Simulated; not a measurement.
Si: single-point calculation

Si (Fd-3m, 2 atoms in the cell), computed with DFT, r2SCAN, plane waves, PAW, no spin polarisation.

Figures and captions count atoms from 1; the log counts them from 0 in places.

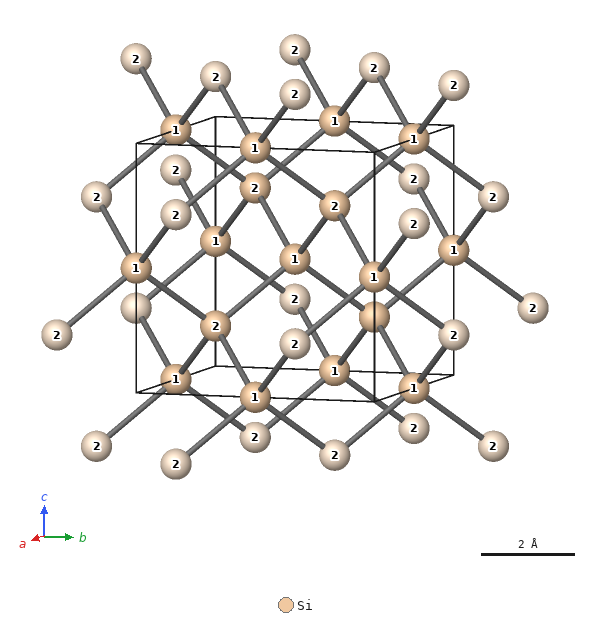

Fig. 1: The structure (ball-and-stick view of the cell 4 times as large as that of the calculation, set on its symmetry axes, seen slightly off an axis; neighbours outside the cell are drawn fainter; atoms are numbered from 1 in the order of the input). Near neighbours in the crystal (not all of them lie inside the picture): Si has 4 Si at 2.35 Å.

**Results in brief**

- outcome: converged
- space group (tolerance 0.01 Å): Fd-3m (227)
- electrons treated: 8
- free energy: −1278.1325 eV
- Fermi energy: 6.536 eV
- pressure: 0.77 GPa
- largest force (length of the vector): under 0.001 eV/Å
- hardware: 4 threads of Intel Xeon @ 2.50GHz (Skylake/Cascade Lake), 189 GiB of memory available, shared host
- wall time: 2.4 s (CPU time 6.2 s)
- peak memory: 0.44 GiB

**Notes**

Settings chosen away from the usual ones: scf.mixing.algorithm = "msr1", scf.mixing.beta = 0.1, scf.mixing.ndim = 16, scf.initial_density.chi_scale = 0.1, scf.occupations.method = "gaussian", scf.occupations.width = 0.05.

**Input**
```yaml
crystal:
  lattice:
    - [0.0, 2.715001091, 2.715001091]
    - [2.715001091, 0.0, 2.715001091]
    - [2.715001091, 2.715001091, 0.0]
  atoms:
    - { symbol: Si, position: [0.5, 0.5, 0.5] }
    - { symbol: Si, position: [0.75, 0.75, 0.75] }
basis:
  ecutwfc: 500
  ecutrho_ratio: 4
kpoints:
  mp_grid: { grid: [12, 12, 12] }
hamiltonian:
  xc: r2scan
scf:
  occupations: { method: gaussian, width: 0.05 }
  mixing: { algorithm: msr1, beta: 0.1, ndim: 16 }
  initial_density: { chi_scale: 0.1 }
output:
  forces: true
  stress: true
```

Launched with:
```bash
dft run input.yaml --threads 4 --pin off --max-ram 9216MiB --backend cpu --events-out ev --progress --plain --runs-dir out
```

**Log**
```
Engine: dft, x86_64-unknown-linux-gnu
Pseudopotentials: kind: paw
Pseudopotential: Si, paw, valence charge 4, recommended cutoff 500 eV (meta_gga), Si.paw
Functional definition: r2SCAN
  parameter k0 = 0.174
  parameter k1 = 0.065
  parameter a1 = 4.9479
  exchange = r2scan_x(k0 = k0, k1 = k1, a1 = a1)
  correlation = r2scan_c
Crystal: 2 atoms, lattice volume = 40.026 Å³
Basis set: ecut = 500 eV, 965 PW (Γ), exchange–correlation on 120×120×120 points (64 copies of the dense FFT grid, shifted against one another)
Bands: 8, of which v1, the nominal top of the filled ones, is band 4 counted from 1 (3 counted from 0)
Symmetry: 48 space group operations
Space group: Fd-3m (ITA 227), of the structure as read, at distance tolerance 3.4e-5 Å
k-points: 72 of 1728
Non-local potential: Si, projectors of the file, l = 0: 2, l = 1: 2, l = 2: 2
PAW form: soft (Blöchl's): semilocal exchange-correlation on the pseudo side does not see the compensation charge
PAW frozen core: Si, regenerated for the run's functional (the file was generated under x = pbe(κ = 0.804, μ = 0.2195149727645171), c = pbe(β = 0.06672455060314922))
PAW one-centre angular grid: Si, 302 points (default); XC on 160 Gauss nodes
Initial density: superposition of atomic densities (chi_scale 0.1, normalization cell)
Initial wavefunctions: pseudopotential atomic-orbital guess
Functional: x = r2scan, c = r2scan; τ floored in thin density (d = 2e-4 eV/Å³)
SCF iter   1: F=—  HF=-1278.103219 eV  |F-HF|=—  |Δ(HF+E_count)|=         —  Δρ=4.59e-2  dr2=7.34e-1  dr2_τ=1.46e-2  ethr=3.10e-3  ⟨swp⟩=6.1  Hψ=5261  notcnv=0
preconditioner: auto → none  [insulator: Δε(μ)=0.919 eV  Ē_g=10.195 eV  σ=0.050 eV  W_gap=1.00  n_scr=8 (ndim 16)  ℏωp=16.6 eV  f_vac=0.000  D(μ)=0.00/eV (n_scr^D=0)  ε∞_Penn≈3.7]
SCF iter   2: F=—  HF=-1278.076278 eV  |F-HF|=—  |Δ(HF+E_count)|=   2.69e-2  Δρ=4.10e-2  dr2=5.72e-1  dr2_τ=1.40e-3  ethr=3.10e-3  ⟨swp⟩=1.0  Hψ=1152  notcnv=0
SCF iter   3: F=—  HF=-1278.131666 eV  |F-HF|=—  |Δ(HF+E_count)|=   5.54e-2  Δρ=4.20e-3  dr2=5.57e-3  dr2_τ=4.73e-5  ethr=3.10e-3  ⟨swp⟩=3.0  Hψ=1153  notcnv=0
SCF iter   4: F=—  HF=-1278.132440 eV  |F-HF|=—  |Δ(HF+E_count)|=   7.74e-4  Δρ=6.67e-4  dr2=9.52e-5  dr2_τ=1.36e-6  ethr=6.97e-5  ⟨swp⟩=2.2  Hψ=887  notcnv=0
SCF iter   5: F=—  HF=-1278.132528 eV  |F-HF|=—  |Δ(HF+E_count)|=   8.79e-5  Δρ=1.08e-4  dr2=4.93e-6  dr2_τ=1.16e-8  ethr=1.19e-6  ⟨swp⟩=2.1  Hψ=857  notcnv=0
SCF iter   6: F=-1278.132528 eV  HF=-1278.132528 eV  |F-HF|=1.92e-8  |Δ(HF+E_count)|=   9.01e-8  Δρ=6.84e-6  dr2=1.01e-8  dr2_τ=2.73e-10  ethr=1.25e-9  ⟨swp⟩=3.0  Hψ=2307  notcnv=0
SCF 1 converged in 6 iterations: F = -1278.132528 eV  dr2 = 1.01e-8
  greatest PAW one-centre occupation: 0.644 electrons in one spin orbital (limit 2), on the Si atom at site 1 (counted from 0), in its partial waves of l = 0
```

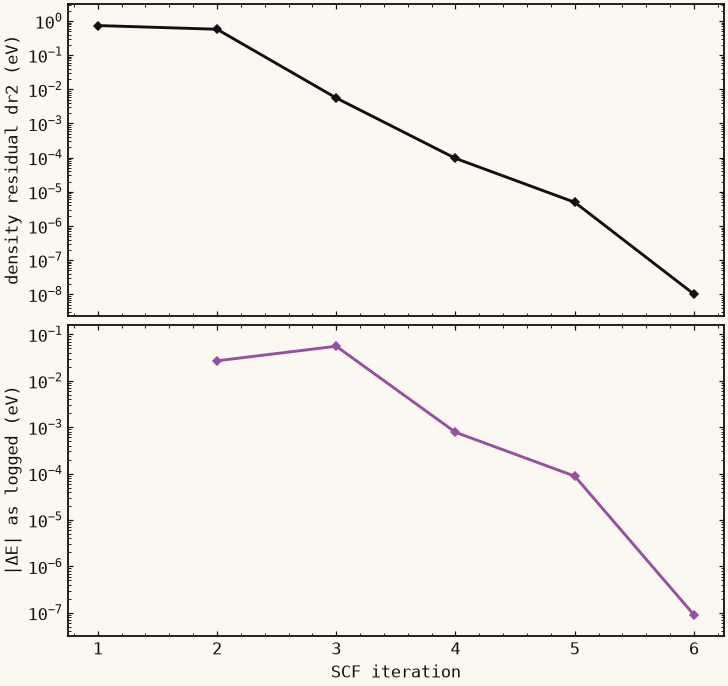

Fig. 2: Convergence of the self-consistent field: density residual dr2 and size of the energy change against the SCF iteration. The residual falls at every step.

```
SCF converged after 6 iterations
Free energy (F): -1278.132528 eV
Harris-Foulkes:  -1278.132528 eV  (|F-HF|=1.92e-8)
Internal energy: -1278.132528 eV  (E = F + TS)
E sigma→0 (E₀):  -1278.132528 eV
Fermi energy:    6.536227 eV
--- Per-component energies (eV) ---
  E_band       = 6.888030
  E_kinetic    = 81.069336
  E_local      = -53.318248  (includes V_loc(G=0)·N_el)
  E_nonlocal   = 50.108008
  E_hartree    = 14.896067
  E_xc         = -103.131677
  E_vxc        = -99.649496  (∫ρ·V_xc dr)
  E_paw        = -1039.041976  (= ΣΔE_a)
  E_vpaw       = -5.010784  (= ΣTr[D̂ρ^β])
  E_aug_tail   = 0.000008  (compensation charges beyond the density's cutoff)
  E_vtau       = 3.897407  (kinetic-family band-sum trace: ∫τ·v_τ [+ j·A + Jᵃ·Aᵃ] dr)
  E_ewald      = -228.561181
  E_core_change = -0.152866  (= ΣΔE_core)
  E_smearing   = -0.000000  (= −TS)
  E_closure    = -0.000000  (closes the sum)
  Σ components = -1278.132528   (vs F -1278.132528, Δ=0.00e0)
--- Forces (eV/Å), atoms counted from 1 ---
  atom   1  Si     0.00000000     0.00000000    -0.00000000
  atom   2  Si    -0.00000000    -0.00000000     0.00000000
  max |Σ_I F_I| component: 1.85e-17 eV/Å
--- Stress (GPa, compression-positive) ---
        0.774015      -0.000000      -0.000000
       -0.000000       0.774015      -0.000000
        0.000000      -0.000000       0.774015
  P = ⅓ Tr σ = 0.7740 GPa (7.740 kbar)
```
